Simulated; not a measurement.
# Geometry relaxation of CH₆ClSi

CH₆ClSi, multiplicity 2, computed with UKS CAM-B3LYP-D4/def2-SVP.

The input holds or restrains some coordinates. It belongs to a series of runs on one base structure; here: pulled along the bonds that form and break, towards end B.

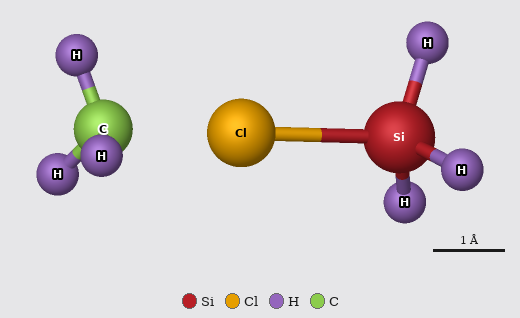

*The input geometry (ball-and-stick view, seen at a tilt).*

Bond lengths as drawn: Cl–Si 2.38 Å, C–H 1.11 Å and H–Si 1.46 Å.

Key numbers

```json
{"quantity": "outcome", "value": "converged under the restraints of the input"}
{"quantity": "total energy", "value": "−21525.6641 eV"}
{"quantity": "mean-field energy", "value": "−21525.5558 eV"}
{"quantity": "⟨S²⟩", "value": "0.752"}
{"quantity": "largest force (length of the vector) at the end, held atoms and coordinates included", "value": "0.136 eV/Å"}
{"quantity": "hardware", "value": "4 threads of Intel Xeon @ 2.50GHz (Skylake/Cascade Lake), 12 GiB of memory available, shared host"}
{"quantity": "wall time", "value": "14 s (CPU time 48 s)"}
{"quantity": "peak memory", "value": "0.29 GiB"}
```

The input
```yaml
crystal:
  periodic: [false, false, false]
  atoms:
    - { symbol: Si, position_ang: [0.0, 0.0, 0.0] }
    - { symbol: Cl, position_ang: [0.0, 0.0, 2.38] }
    - { symbol: H, position_ang: [1.3768, 0.0, -0.4862] }
    - { symbol: H, position_ang: [-0.6877, 1.1914, -0.4862] }
    - { symbol: H, position_ang: [-0.6877, -1.1914, -0.4862] }
    - { symbol: C, position_ang: [0.0, 0.0, 4.46] }
    - { symbol: H, position_ang: [-0.5653, -0.8805, 4.8305] }
    - { symbol: H, position_ang: [1.0452, -0.0494, 4.8305] }
    - { symbol: H, position_ang: [-0.4798, 0.9298, 4.8305] }
magnetization:
  spin_polarized: true
  initial_magnetization: 1
basis:
  gaussian: { orbitals: def2-SVP }
hamiltonian:
  xc: cam_b3lyp
  dispersion: d4
relax:
  f_tol: 0.15
  max_steps: 25
  restrain:
    - { distance: [1, 5], at: 1.78, k: 30.0 }
    - { distance: [0, 1], at: 3.33, k: 30.0 }
output:
  orbitals: {}
```

Launched with:
```bash
dft run input.yaml --threads 4 --pin off --max-ram 5120MiB --backend cpu --events-out ev --progress --plain --runs-dir out
```

What the program printed
```
The last accepted step is kept in [file] (removed where the run ends without a failure and the disk answers)
Engine: dft, x86_64-unknown-linux-gnu
Functional definition: CAM-B3LYP
  parameter alpha = 0.19
  parameter beta = 0.46
  parameter omega = 0.33/bohr
  parameter ac = 0.81
  exchange = (1 - alpha - beta)*b88_x + beta*b88_x_sr(omega) + alpha*exact_x + beta*exact_x_lr(omega)
  correlation = (1 - ac)*vwn5_c + ac*lyp_c
837 factors; integrals over basis functions are off by at most 5.9e-4 eV
313 factors; integrals over basis functions are off by at most 1.1e-6 eV
mean field evaluation 1: about -21522.8300 eV, gradient 2.0e1 eV
mean field evaluation 2: about -21522.1833 eV, gradient 2.3e1 eV
mean field evaluation 4: about -21525.1247 eV, gradient 7.8e-1 eV
mean field evaluation 8: about -21525.1435 eV, gradient 3.7e-2 eV
mean field evaluation 16: about -21525.1435 eV, gradient 1.0e-4 eV
mean field -21525.14350471 eV, -791.0344335318 hartree, gradient 3.2e-5 eV, S^2 0.769661; 0 other end points of the search recorded, 0 dependent functions left out
the calculation of the forces begins
reference -21525.14363693 eV, -791.0344383910 hartree; 22, 21 occupied and 58, 59 virtual orbitals, 837 factors
relax step   1: F+E_penalty+E_count = -21525.25905383 eV  Δ(F+E_penalty+E_count) = +0.000e0 eV  max|allowed force component| = 2.290e0 eV/Å  E_restraint = 14.88750000 eV  max|allowed force component, restraints' pulls added| = 3.616e1 eV/Å  Δτ_max = 0.0000 Å  (30 SCF iters, accepted)
  distance Cl 1 - C 5 = 2.0800 Å
  distance Si 0 - Cl 1 = 2.3800 Å
these checks for a lower state are left out or cut short: starts, cluster_reference, orbital_swaps, neighbouring_geometries, increment
837 factors; integrals over basis functions are off by at most 6.9e-4 eV
313 factors; integrals over basis functions are off by at most 9.9e-7 eV
mean field -21525.16762162 eV, -791.0353198118 hartree, gradient 1.3e-5 eV, S^2 0.757340; 0 other end points of the search recorded, 0 dependent functions left out
the calculation of the forces begins
reference -21525.16775759 eV, -791.0353248088 hartree; 22, 21 occupied and 58, 59 virtual orbitals, 837 factors
relax step   2: F+E_penalty+E_count = -21525.28570504 eV  Δ(F+E_penalty+E_count) = -2.665e-2 eV  max|allowed force component| = 1.448e0 eV/Å  E_restraint = 5.45877561 eV  max|allowed force component, restraints' pulls added| = 2.274e1 eV/Å  Δτ_max = 0.1949 Å  (36 SCF iters, accepted)
  distance Cl 1 - C 5 = 1.8981 Å
  distance Si 0 - Cl 1 = 2.7384 Å
these checks for a lower state are left out or cut short: starts, cluster_reference, orbital_swaps, neighbouring_geometries, increment
837 factors; integrals over basis functions are off by at most 9.7e-4 eV
313 factors; integrals over basis functions are off by at most 1.1e-6 eV
mean field evaluation 32: about -21525.1775 eV, gradient 1.3e-5 eV
mean field -21525.17751335 eV, -791.0356833262 hartree, gradient 1.5e-5 eV, S^2 0.753760; 0 other end points of the search recorded, 0 dependent functions left out
the calculation of the forces begins
reference -21525.17764625 eV, -791.0356882101 hartree; 22, 21 occupied and 58, 59 virtual orbitals, 837 factors
relax step   3: F+E_penalty+E_count = -21525.29359551 eV  Δ(F+E_penalty+E_count) = -7.890e-3 eV  max|allowed force component| = 1.942e0 eV/Å  E_restraint = 0.90656585 eV  max|allowed force component, restraints' pulls added| = 6.374e0 eV/Å  Δτ_max = 0.1950 Å  (30 SCF iters, accepted)
  distance Cl 1 - C 5 = 1.7087 Å
  distance Si 0 - Cl 1 = 3.0947 Å
these checks for a lower state are left out or cut short: starts, cluster_reference, orbital_swaps, neighbouring_geometries, increment
839 factors; integrals over basis functions are off by at most 9.2e-4 eV
313 factors; integrals over basis functions are off by at most 1.2e-6 eV
mean field -21525.42268070 eV, -791.0446930602 hartree, gradient 2.6e-5 eV, S^2 0.753310; 0 other end points of the search recorded, 0 dependent functions left out
the calculation of the forces begins
reference -21525.42281557 eV, -791.0446980165 hartree; 22, 21 occupied and 58, 59 virtual orbitals, 839 factors
relax step   4: F+E_penalty+E_count = -21525.53257224 eV  Δ(F+E_penalty+E_count) = -2.390e-1 eV  max|allowed force component| = 7.568e-1 eV/Å  E_restraint = 0.00111967 eV  max|allowed force component, restraints' pulls added| = 4.992e-1 eV/Å  Δτ_max = 0.1999 Å  (30 SCF iters, accepted)
  distance Cl 1 - C 5 = 1.7810 Å
  distance Si 0 - Cl 1 = 3.3214 Å
these checks for a lower state are left out or cut short: starts, cluster_reference, orbital_swaps, neighbouring_geometries, increment
839 factors; integrals over basis functions are off by at most 9.1e-4 eV
313 factors; integrals over basis functions are off by at most 1.4e-6 eV
mean field -21525.55089988 eV, -791.0494050280 hartree, gradient 9.0e-6 eV, S^2 0.751577; 0 other end points of the search recorded, 0 dependent functions left out
the calculation of the forces begins
reference -21525.55103858 eV, -791.0494101253 hartree; 22, 21 occupied and 58, 59 virtual orbitals, 839 factors
relax step   5: F+E_penalty+E_count = -21525.65881371 eV  Δ(F+E_penalty+E_count) = -1.262e-1 eV  max|allowed force component| = 3.597e-1 eV/Å  E_restraint = 0.00073245 eV  max|allowed force component, restraints' pulls added| = 3.796e-1 eV/Å  Δτ_max = 0.2000 Å  (32 SCF iters, accepted)
  distance Cl 1 - C 5 = 1.7870 Å
  distance Si 0 - Cl 1 = 3.3297 Å
these checks for a lower state are left out or cut short: starts, cluster_reference, orbital_swaps, neighbouring_geometries, increment
839 factors; integrals over basis functions are off by at most 9.1e-4 eV
313 factors; integrals over basis functions are off by at most 1.4e-6 eV
mean field -21525.55563151 eV, -791.0495789124 hartree, gradient 4.9e-5 eV, S^2 0.751833; 0 other end points of the search recorded, 0 dependent functions left out
the calculation of the forces begins
reference -21525.55576916 eV, -791.0495839708 hartree; 22, 21 occupied and 58, 59 virtual orbitals, 839 factors
relax step   6: F+E_penalty+E_count = -21525.66395152 eV  Δ(F+E_penalty+E_count) = -5.138e-3 eV  max|allowed force component| = 1.364e-1 eV/Å  E_restraint = 0.00021997 eV  max|allowed force component, restraints' pulls added| = 1.226e-1 eV/Å  Δτ_max = 0.0660 Å  (29 SCF iters, accepted)
  distance Cl 1 - C 5 = 1.7810 Å
  distance Si 0 - Cl 1 = 3.3337 Å
839 factors; integrals over basis functions are off by at most 9.1e-4 eV
313 factors; integrals over basis functions are off by at most 1.4e-6 eV
mean field evaluation 64: about -21525.5556 eV, gradient 9.9e-3 eV
```

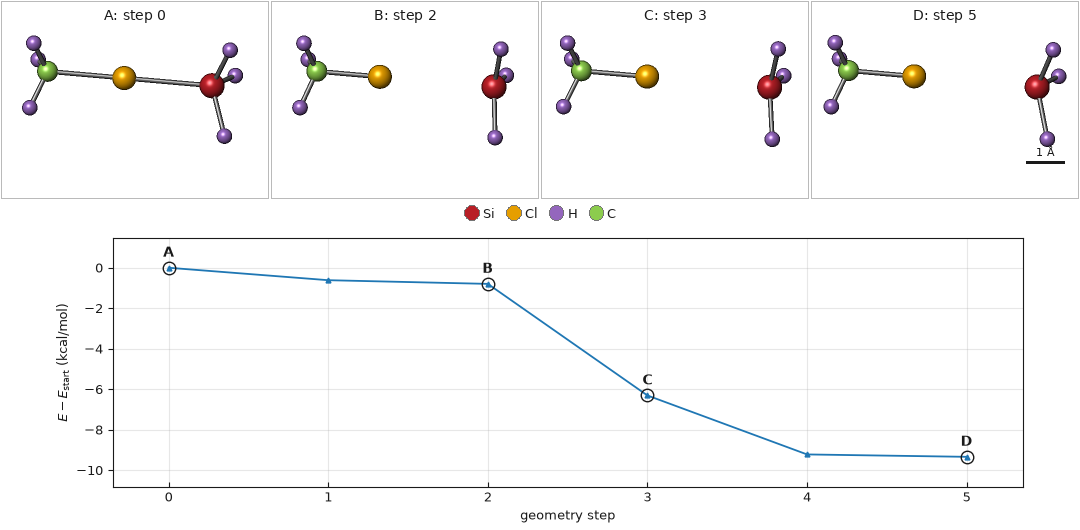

*Frames of the restrained relaxation (ball-and-stick view, seen at a tilt) above the curves, on which the letters mark them (the first geometry is step 0 here and step 1 in the log).*

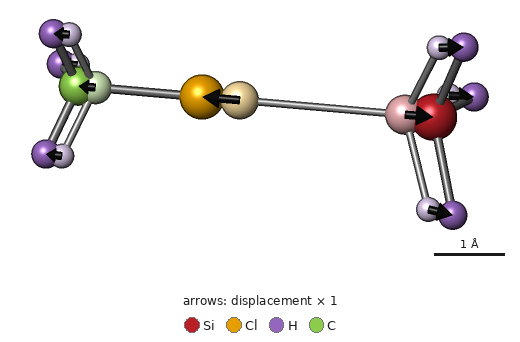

*Start (faint) and end (solid) with the displacements as black arrows, at true length (ball-and-stick view, seen at a tilt). The two geometries are laid on each other by the best rigid fit.*

Over 5 geometry steps the energy falls by 9.34 kcal/mol. Largest force component: 2.3 eV/Å at the start, 0.14 eV/Å at the end. Cl2 moves most after the best rigid fit: 0.54 Å. Largest moves by element: Cl 0.54 Å, Si 0.41 Å, H 0.36 Å, C 0.24 Å. Among the contacts that change: Si1–Cl2 2.380 → 3.334 Å, Cl2–C6 2.080 → 1.781 Å, Si1–H3 1.460 → 1.494 Å, C6–H7 1.110 → 1.097 Å. Bonds break: Si1–Cl2 (2.38 → 3.33 Å). Among the angles that change: H3–Si1–H4 109.5° → 112.0°. (Atoms are counted from 1 in the order of the input.)

```
mean field -21525.55563151 eV, -791.0495789124 hartree, gradient 4.9e-5 eV, S^2 0.751833; 1 other end points of the search recorded, 0 dependent functions left out
the calculation of the forces begins
reference -21525.55576916 eV, -791.0495839708 hartree; 22, 21 occupied and 58, 59 virtual orbitals, 839 factors
Total energy: -21525.66408917 eV, -791.0535646577 hartree
Atom 0 at     0.000538     0.000007    -0.410677 Å, force    -0.000131    -0.000001     0.004276 eV/Å
Atom 1 at    -0.000930    -0.000048     2.923027 Å, force    -0.000073    -0.000003    -0.018434 eV/Å
Atom 2 at     1.430809    -0.000022    -0.843137 Å, force    -0.122616    -0.000002    -0.039820 eV/Å
Atom 3 at    -0.714614     1.238710    -0.842992 Å, force     0.061389    -0.106331    -0.039849 eV/Å
Atom 4 at    -0.714664    -1.238667    -0.842991 Å, force     0.061384     0.106336    -0.039850 eV/Å
Atom 5 at    -0.000044    -0.000024     4.704000 Å, force     0.000095    -0.000003     0.136428 eV/Å
Atom 6 at    -0.559886    -0.872278     5.062180 Å, force     0.006742     0.010490    -0.000896 eV/Å
Atom 7 at     1.035543    -0.048882     5.061378 Å, force    -0.012504     0.000599    -0.000953 eV/Å
Atom 8 at    -0.475252     0.921104     5.062113 Å, force     0.005713    -0.011084    -0.000901 eV/Å
Dipole moment:     0.000180     0.000005     0.431738 e Å
```

Trajectory as extended XYZ (Å, eV, eV/Å), 6 frames, from step=1 to step=6
```
9
Properties=species:S:1:pos:R:3:forces:R:3 step=1 energy=-21525.25905
Si    0.0000    0.0000    0.0000    0.0215   0.0000   0.9600
Cl    0.0000    0.0000    2.3800   -0.0001   0.0000  -1.3353
H     1.3768    0.0000   -0.4862    0.5243   0.0000  -0.0644
H    -0.6877    1.1914   -0.4862   -0.2728   0.4726  -0.0716
H    -0.6877   -1.1914   -0.4862   -0.2728  -0.4726  -0.0716
C     0.0000    0.0000    4.4600    0.0014  -0.0016   2.2903
H    -0.5653   -0.8805    4.8305    0.1399   0.2184  -0.5693
H     1.0452   -0.0494    4.8305   -0.2596   0.0125  -0.5695
H    -0.4798    0.9298    4.8305    0.1182  -0.2293  -0.5688
9
Properties=species:S:1:pos:R:3:forces:R:3 step=2 energy=-21525.28570
Si    0.0002    0.0000   -0.1635    0.0138   0.0000   0.7762
Cl    0.0000    0.0000    2.5749    0.0001   0.0000   1.4475
H     1.3953    0.0000   -0.4953    0.9623   0.0000  -0.4291
H    -0.6970    1.2076   -0.4954   -0.4880   0.8460  -0.4325
H    -0.6970   -1.2076   -0.4954   -0.4881  -0.8460  -0.4325
C     0.0000    0.0000    4.4730    0.0008  -0.0009  -0.2050
H    -0.5652   -0.8803    4.8248    0.1185   0.1850  -0.2416
H     1.0450   -0.0494    4.8248   -0.2197   0.0105  -0.2417
H    -0.4797    0.9296    4.8249    0.1003  -0.1946  -0.2413
9
Properties=species:S:1:pos:R:3:forces:R:3 step=3 energy=-21525.29360
Si    0.0004    0.0000   -0.3249    0.0051   0.0000   0.6842
Cl    0.0000    0.0000    2.7698    0.0000   0.0000  -1.9416
H     1.4182    0.0000   -0.5086    0.9797   0.0000  -0.3511
H    -0.7085    1.2275   -0.5087   -0.4924   0.8540  -0.3518
H    -0.7085   -1.2275   -0.5087   -0.4924  -0.8539  -0.3518
C     0.0000    0.0000    4.4786    0.0002  -0.0003   1.6215
H    -0.5630   -0.8770    4.8251    0.0654   0.1020   0.2302
H     1.0410   -0.0492    4.8251   -0.1211   0.0058   0.2300
H    -0.4779    0.9261    4.8251    0.0554  -0.1076   0.2304
9
Properties=species:S:1:pos:R:3:forces:R:3 step=4 energy=-21525.53257
Si    0.0005    0.0000   -0.4774    0.0013   0.0000   0.7568
Cl   -0.0004    0.0000    2.8440    0.0000   0.0000   0.1016
H     1.4469    0.0000   -0.7064    0.2458   0.0000  -0.2982
H    -0.7228    1.2526   -0.7062   -0.1235   0.2141  -0.2984
H    -0.7228   -1.2526   -0.7062   -0.1235  -0.2141  -0.2984
C     0.0000    0.0000    4.6250   -0.0002  -0.0001   0.3285
H    -0.5568   -0.8673    5.0001   -0.0221  -0.0343  -0.0973
H     1.0295   -0.0486    4.9998    0.0410  -0.0019  -0.0974
H    -0.4726    0.9158    5.0001   -0.0188   0.0363  -0.0973
9
Properties=species:S:1:pos:R:3:forces:R:3 step=5 energy=-21525.65881
Si    0.0005    0.0000   -0.3866    0.0003   0.0000  -0.3597
Cl   -0.0006    0.0000    2.9432    0.0000   0.0000   0.1617
H     1.3973    0.0000   -0.9000    0.1049   0.0000   0.0850
H    -0.6979    1.2097   -0.8999   -0.0526   0.0912   0.0848
H    -0.6980   -1.2097   -0.8999   -0.0526  -0.0912   0.0848
C     0.0000    0.0000    4.7301    0.0000   0.0000   0.1321
H    -0.5587   -0.8703    5.0955   -0.0033  -0.0050  -0.0629
H     1.0332   -0.0488    5.0950    0.0061  -0.0003  -0.0629
H    -0.4742    0.9191    5.0955   -0.0028   0.0054  -0.0629
9
Properties=species:S:1:pos:R:3:forces:R:3 step=6 energy=-21525.66395
Si    0.0005    0.0000   -0.4107   -0.0001   0.0000   0.0043
Cl   -0.0009    0.0000    2.9230   -0.0001   0.0000  -0.0184
H     1.4308    0.0000   -0.8431   -0.1226   0.0000  -0.0398
H    -0.7146    1.2387   -0.8430    0.0614  -0.1063  -0.0398
H    -0.7147   -1.2387   -0.8430    0.0614   0.1063  -0.0398
C     0.0000    0.0000    4.7040    0.0001   0.0000   0.1364
H    -0.5599   -0.8723    5.0622    0.0067   0.0105  -0.0009
H     1.0355   -0.0489    5.0614   -0.0125   0.0006  -0.0010
H    -0.4753    0.9211    5.0621    0.0057  -0.0111  -0.0009
```

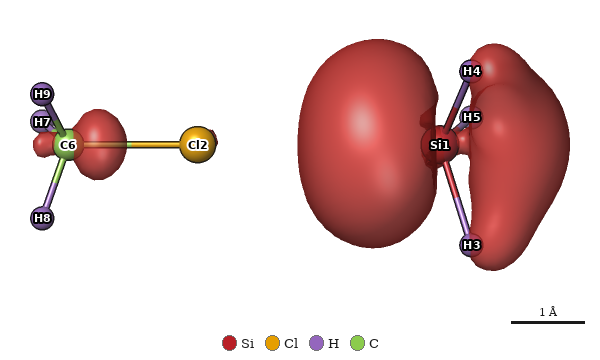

*Isosurfaces of the spin density at +0.015 (red) and −0.015 e/Å³ (blue), seen from the side.*

The unpaired spin (1 electron) lies mostly on Si1 (about 0.8), in electrons by Hirshfeld's partition.

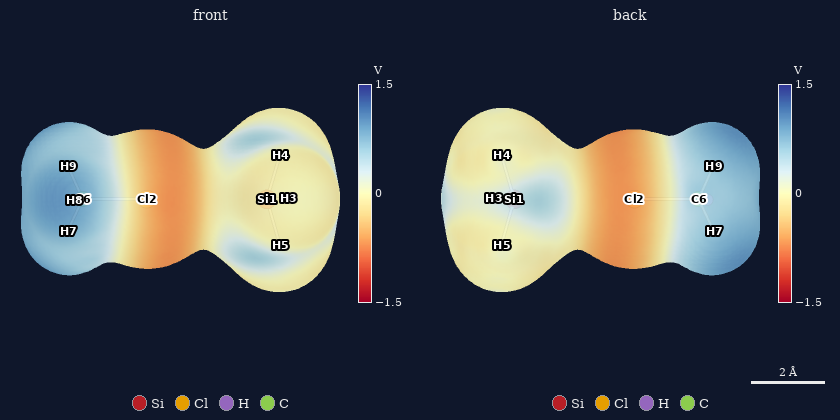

*The molecular electrostatic potential painted on the density surface at 0.002 e/bohr³, seen face on and from behind; red is negative and blue positive.*
